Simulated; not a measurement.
# Calculations on CH$_{4}$BClO

## 1. Relaxation

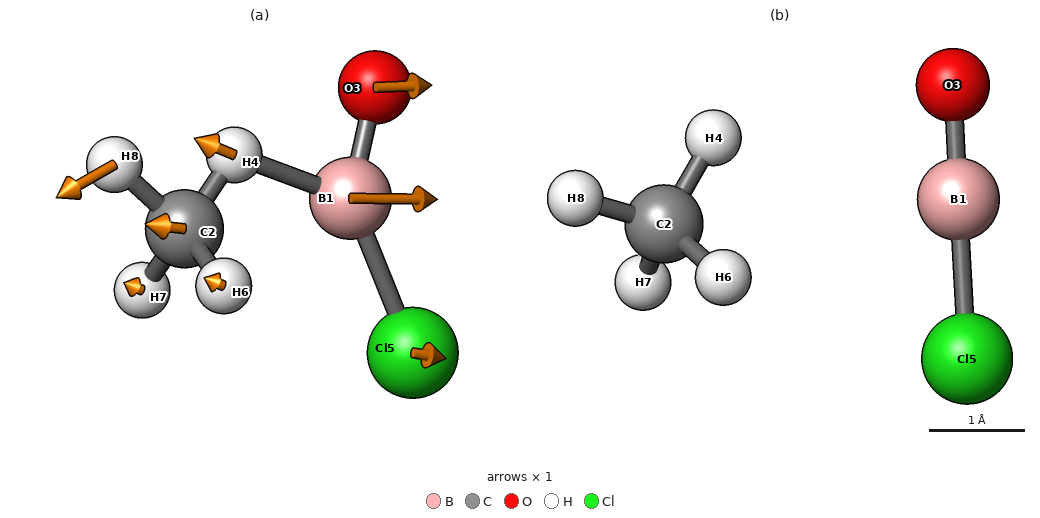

The structure of CH$_{4}$BClO (started from a transition state, displaced along its imaginary mode) before (left) and after (right) a relaxation, at one scale. The orange arrows give the displacements, at their true length.

Style: ball-and-stick. Shown at a tilt.

Level of theory: RKS PBE0-D4/def2-TZVP.

Input
```yaml
crystal:
  periodic: [false, false, false]
  atoms:
    - {symbol: B, position_ang: [-0.687026, -0.479587, -0.820869]}
    - {symbol: C, position_ang: [0.525105, 0.272768, 0.604979]}
    - {symbol: O, position_ang: [-0.564194, -1.669209, -1.000139]}
    - {symbol: H, position_ang: [0.344879, -0.608927, 0.196220]}
    - {symbol: Cl, position_ang: [-1.610863, 0.921577, -1.407574]}
    - {symbol: H, position_ang: [-0.266818, 0.726307, 1.215837]}
    - {symbol: H, position_ang: [1.007486, 1.029272, -0.026742]}
    - {symbol: H, position_ang: [1.251332, -0.192202, 1.238287]}
basis:
  gaussian: {orbitals: def2-TZVP}
hamiltonian: {xc: pbe0, dispersion: d4}
relax: {f_tol: 0.005, max_steps: 200}
```

Launched with:
```bash
dft run in.yaml --threads 2 --pin off --events-out ev --progress --plain --max-ram 4352MiB
```

Q: Summarise the run.

A: The atom that moves furthest after the best rigid fit is B1 (1.05 Å). Largest moves by element: B 1.05 Å, H 0.79 Å, O 0.69 Å, C 0.49 Å, Cl 0.42 Å. Among the contacts that change: B1–H4 1.455 → 2.993 Å, B1–C2 2.017 → 3.536 Å, C2–H4 0.988 → 1.090 Å, B1–Cl5 1.778 → 1.680 Å. Bonds break: B1–H4 (1.45 → 2.99 Å). Bond angles that change, for instance: O3–B1–Cl5 141.2° → 179.6°, H4–C2–H8 88.9° → 109.4°, H4–C2–H6 117.8° → 109.7°. Over 11 accepted moves (12 points after the start) the energy falls by 37.8 kcal/mol. Largest force component: 5.7 eV/Å at the start, 0.0028 eV/Å at the end. The line search rejected the trial step at point 7 of the run, counted from 0. Cost: 21 s on 2 threads of Intel Xeon 6975P-C (shared host).

## 2. Relaxation

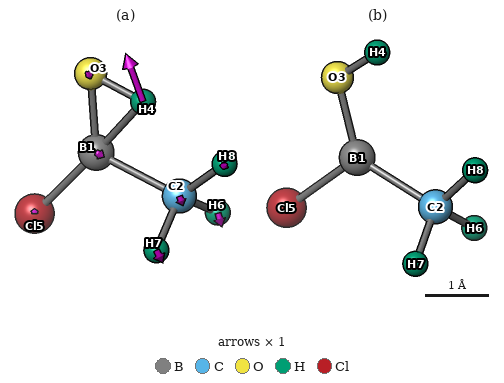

The structure of CH4BClO (started from a transition state, displaced along its imaginary mode) before (left) and after (right) a relaxation, at one scale. The purple arrows give the displacements, at their true length.

A ball-and-stick model, seen at a tilt.

These are results of an electronic-structure code, RKS PBE0-D4/def2-TZVP, not measurements. Settings: force threshold 0.005 eV/Å; at most 200 steps.

**Summarise the run.**

After 9 accepted moves (10 points after the start) the energy has fallen by 159.4 kJ/mol. Largest force component: 3.2 eV/Å at the start, 0.0012 eV/Å at the end. The line search rejected the trial step at point 6 of the run, counted from 0. H4 moves most after the best rigid fit: 0.84 Å. By element the largest moves are H 0.84 Å, C 0.19 Å, B 0.18 Å, O 0.13 Å, Cl 0.10 Å. Among the contacts that change: C2–H4 1.624 → 2.652 Å, B1–H4 1.391 → 1.936 Å, O3–H4 1.024 → 0.961 Å, B1–C2 1.616 → 1.564 Å. Bond angles that change, for instance: B1–O3–H4 70.7° → 112.8°, O3–B1–Cl5 134.0° → 115.4°, C2–B1–O3 108.8° → 125.2°.

## 3. Reaction

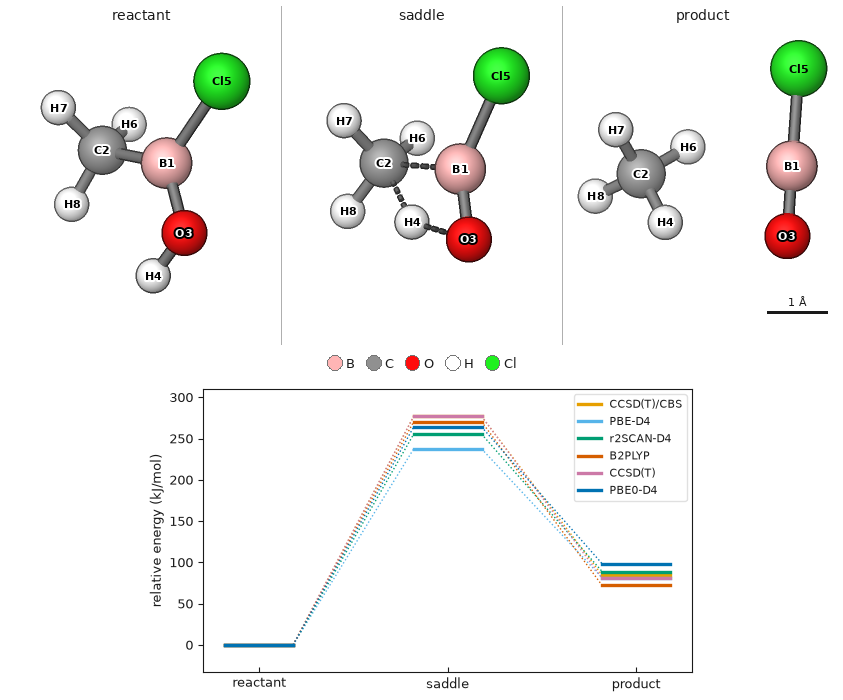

A reaction step of CH4BClO, with its energy diagram. A ball-and-stick model, seen from a free direction. Dashed sticks mark bonds that form or break.

Stationary points at PBE0-D4/def2-TZVP, single-point energies with CCSD(T)/CBS, PBE-D4, r2SCAN-D4, B2PLYP, CCSD(T), PBE0-D4 (def2-TZVPP where no basis is named). The energies are electronic, without zero-point or thermal terms, and both ends are the minima reached downhill from the saddle, with any fragments still in contact. CCSD(T)/CBS stands for a frozen-core estimate: MP2 correlation extrapolated from def2-TZVPP and def2-QZVPP, CCSD(T) minus MP2 from the smaller set.

Q: Describe the step and its energetics.

A: Counted by bonded pieces, the reactant holds CH₄BClO and the product holds BClO + CH₄. From the reactant over the saddle to the product, a bond forms: C2–H4 (2.65 → 1.30 → 1.09 Å). Bonds break: B1–C2 (1.56 → 1.82 → 3.54 Å), O3–H4 (0.96 → 1.42 → 2.93 Å). The saddle has one imaginary mode, 1303i cm⁻¹. With CCSD(T)/CBS the barrier is 276.9 kJ/mol from the reactant and 192.5 kJ/mol from the product, and the product lies 84.4 kJ/mol above the reactant.

```csv
level,barrier from the reactant (kJ/mol),barrier from the product (kJ/mol),the product less the reactant (kJ/mol)
CCSD(T)/CBS,276.9,192.5,84.4
PBE-D4,237.6,156.3,81.3
r2SCAN-D4,255.5,166.6,88.9
B2PLYP,270.5,198.5,72.0
CCSD(T),277.1,196.3,80.8
PBE0-D4,264.2,165.8,98.3
```

Against CCSD(T)/CBS, CCSD(T) comes closest on the barrier from the reactant (+0.2 kJ/mol) and PBE-D4 misses most (−39.3 kJ/mol).

## 4. Path

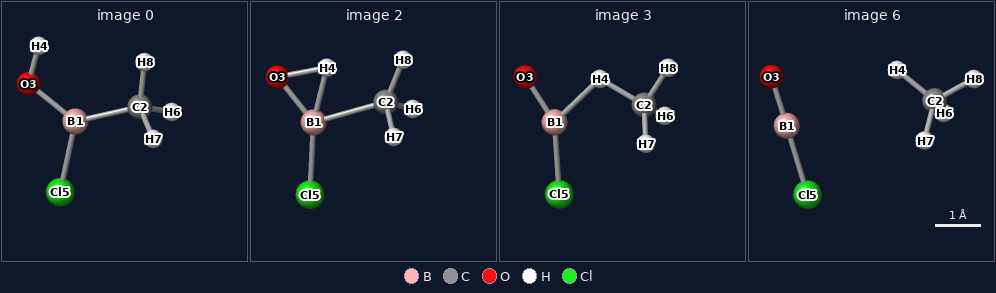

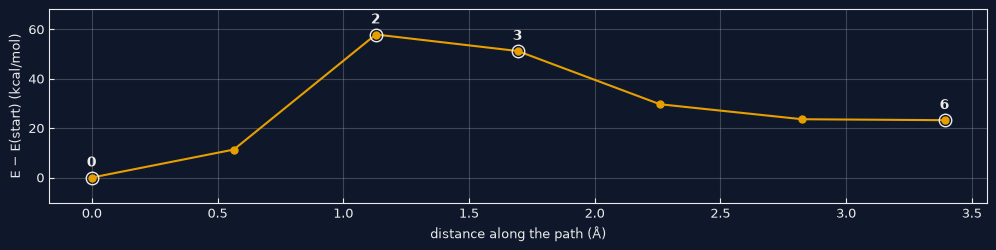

A search for the minimum-energy path of CH₄BClO by the nudged elastic band. Images are numbered from 0 (start) to 6 (end). The picture is a ball-and-stick view, seen at a tilt.

Method: RKS wB97X-V/def2-SVP.

Input file:
```yaml
crystal:
  periodic: [false, false, false]
  atoms:
    - {symbol: B, position_ang: [-0.465833, -0.159633, -0.515820]}
    - {symbol: C, position_ang: [0.417148, 0.547111, 0.563826]}
    - {symbol: O, position_ang: [-0.430060, -1.476148, -0.810280]}
    - {symbol: H, position_ang: [0.208497, -1.958780, -0.279041]}
    - {symbol: Cl, position_ang: [-1.621281, 0.796320, -1.456309]}
    - {symbol: H, position_ang: [-0.217569, 1.040894, 1.305189]}
    - {symbol: H, position_ang: [1.013443, 1.339495, 0.102365]}
    - {symbol: H, position_ang: [1.095554, -0.129259, 1.090072]}
basis:
  gaussian: {orbitals: def2-SVP}
hamiltonian: {xc: {name: wB97X-V}}
neb:
  images: 5
  climbing: false
  max_iterations: 40
  initial_path: idpp
  spring: 1.0
  final_atoms:
    - {symbol: B, position_ang: [-1.370591, -0.716427, -1.582731]}
    - {symbol: C, position_ang: [0.851950, 0.339366, 0.956879]}
    - {symbol: O, position_ang: [-1.000457, -1.858426, -1.491247]}
    - {symbol: H, position_ang: [0.713703, -0.668004, 0.564713]}
    - {symbol: Cl, position_ang: [-1.895768, 0.873678, -1.718578]}
    - {symbol: H, position_ang: [-0.084616, 0.700919, 1.381832]}
    - {symbol: H, position_ang: [1.170142, 1.006172, 0.155267]}
    - {symbol: H, position_ang: [1.615537, 0.322722, 1.733864]}
```

Launched with:
```bash
dft run in.yaml --threads 2 --pin off --events-out ev --progress --plain --max-ram 4352MiB
```

> Describe the mechanism and the energy profile.

Forward barrier 57.9 kcal/mol, backward barrier 34.7 kcal/mol, with image 2 at the top; the reaction energy is +23.2 kcal/mol. Breaking: B1–C2 (1.56 → 1.79 at the top → 3.54 Å), O3–H4 (0.96 → 1.19 at the top → 2.93 Å). Forming: C2–H4 (2.65 → 1.53 at the top → 1.09 Å). The band converged in 11 iterations. The largest component of the band force went from 4.4 to 0.036 eV/Å. No image climbed, so unless symmetry puts the highest image on the saddle point, the true maximum along this path can be higher. The largest force component is 0.23 eV/Å at the start and 0.38 eV/Å at the end; unless such forces sit on atoms held in place, that end is no minimum, and the barrier measured from it can be far off.

Cost: 2.5 min on 2 threads of Intel Xeon 6975P-C, on a shared host.
